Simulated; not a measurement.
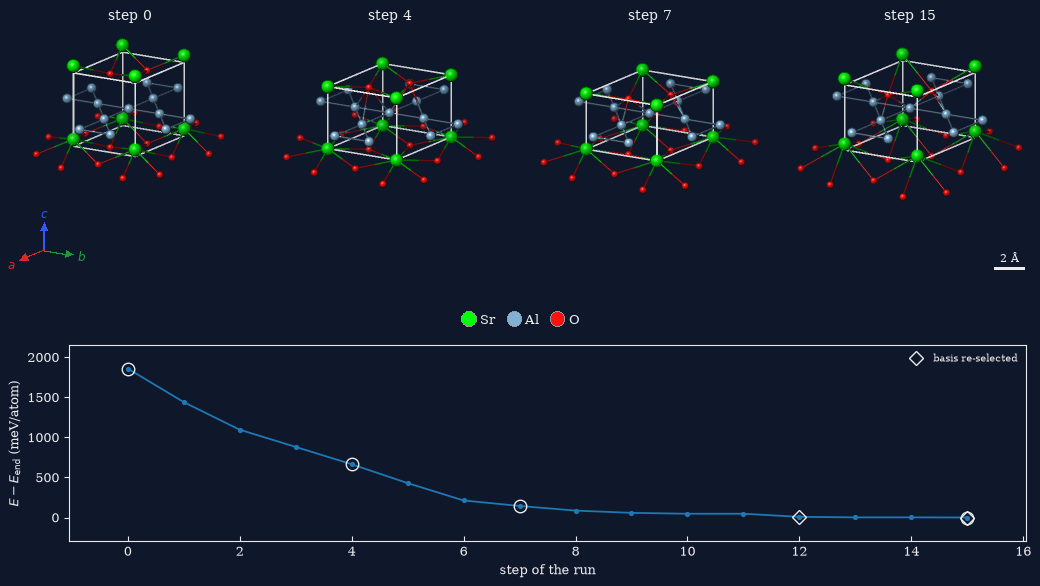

Frames of a relaxation of solid SrAl$_{3}$O$_{2}$ (a generated structure, set up in P6mm) (coarse preliminary run), marked on the history of the run. Style: ball-and-stick. Shown: the cell of the calculation, from a free direction.

These are results of DFT PBE, scalar-relativistic, plane waves, PAW, not measurements.

The input:
```yaml
crystal:
  lattice:
    - [4.41179222, 0.0, 0.0]
    - [-2.20589611, 3.82072413, 0.0]
    - [0.0, 0.0, 5.67727368]
  atoms:
    - { symbol: Sr, position: [0.0, 0.0, 0.09466669] }
    - { symbol: Al, position: [0.5, 0.0, 0.4385398] }
    - { symbol: Al, position: [0.0, 0.5, 0.4385398] }
    - { symbol: Al, position: [0.5, 0.5, 0.4385398] }
    - { symbol: O, position: [0.33333333, 0.66666667, 0.93779497], spin: 1.0 }
    - { symbol: O, position: [0.66666667, 0.33333333, 0.93779497], spin: 1.0 }
basis:
  ecutwfc: 420
kpoints:
  mp_grid: { grid: [6, 6, 4] }
hamiltonian:
  xc: pbe
scf:
  occupations: { method: gaussian, width: 0.1 }
  lower_state_search: "off"
output:
  forces: true
  stress: true
  eigenvalues: true
  populations: true
magnetization:
  spin_polarized: true
relax:
  adjacent_minimum: "off"
  f_tol: 0.04
  max_steps: 70
  cell: { stress_tol: 0.4 }
```

Launched with:
```bash
dft run input.yaml --threads 1 --pin off --max-ram 2560MiB --backend cpu --events-out ev --progress --plain --runs-dir out
```

Describe the path.

The largest moves relative to the cell, 0.80 Å, are those of O5 and O6. O6 goes along −c. Largest moves by element: O 0.80 Å, Al 0.54 Å. Sr stays in place. The volume changes by +23.7 %, with a = b 4.412 → 5.208 Å (+18.0 %), c 5.677 → 5.039 Å (−11.2 %). Near-neighbour distances that change, for instance: Al2–O5 3.107 → 1.910 Å, Sr1–O5 2.698 → 3.402 Å, Sr1–Al2 2.946 → 3.454 Å, Al2–Al3 2.206 → 2.604 Å. New near contacts form: Al2–O5 (3.11 → 1.91 Å), Al2–O6 (3.11 → 1.91 Å), Al3–O5 (3.11 → 1.91 Å), Al3–O6 (3.11 → 1.91 Å). The space group stays P6mm (No. 183). Over 13 accepted moves (15 points after the start) the energy falls by 1858 meV per atom. The largest force component goes from 5.5 to 0.0078 eV/Å. Pressure: 28.48 GPa at the start and 0.11 GPa at the end. The SCF was repeated twice at an unchanged geometry on a basis and grid sized afresh for the cell, which shifted the energy by 38.8 meV per atom at most. The program noted that the starting moments weren't kept. Cost: 3.3 min on 1 thread of Intel(R) Xeon(R) Processor @ 2.70GHz, on a shared host, peak memory 0.43 GiB. Energy changes below include the shifts from bases selected anew. From step 0 to 4: Sr1 moves most (0.47 Å), volume +4.9 %, energy −1194 meV per atom. From step 4 to 7: O atoms move most (0.38 Å), volume −5.3 %, energy −521 meV per atom. From step 7 to 15: Sr1 moves most (0.47 Å), volume +24.6 %, energy −144 meV per atom.

| step | E − E(0), meV/atom | largest force component, eV/Å | pressure, GPa | volume, Å³/atom | note |
| --- | --- | --- | --- | --- | --- |
| 0 | 0.00 | 5.4865 | 28.48 | 15.950 |  |
| 1 | -418.70 | 3.0751 | 15.73 | 16.889 |  |
| 2 | -763.24 | 1.9299 | 5.02 | 17.404 |  |
| 3 | -977.15 | 1.2879 | -0.04 | 17.232 |  |
| 4 | -1193.85 | 1.7211 | -1.94 | 16.723 |  |
| 5 | -1429.14 | 2.1938 | -1.95 | 16.154 |  |
| 6 | -1645.81 | 1.6001 | 2.05 | 15.622 |  |
| 7 | -1714.43 | 1.1877 | 6.14 | 15.833 |  |
| 8 | -1771.91 | 0.4355 | 0.85 | 17.067 |  |
| 9 | -1800.24 | 0.3239 | 0.05 | 18.415 |  |
| 10 | -1811.43 | 0.0507 | 0.37 | 18.689 |  |
| 11 | -1811.37 | 0.0273 | -0.02 | 18.816 |  |
| 12 | -1850.22 | 0.0301 | 2.12 | 18.816 | same geometry, new basis |
| 13 | -1856.60 | 0.0198 | 0.50 | 19.431 |  |
| 14 | -1856.52 | 0.0073 | 0.07 | 19.728 |  |
| 15 | -1858.30 | 0.0078 | 0.11 | 19.728 | same geometry, new basis |
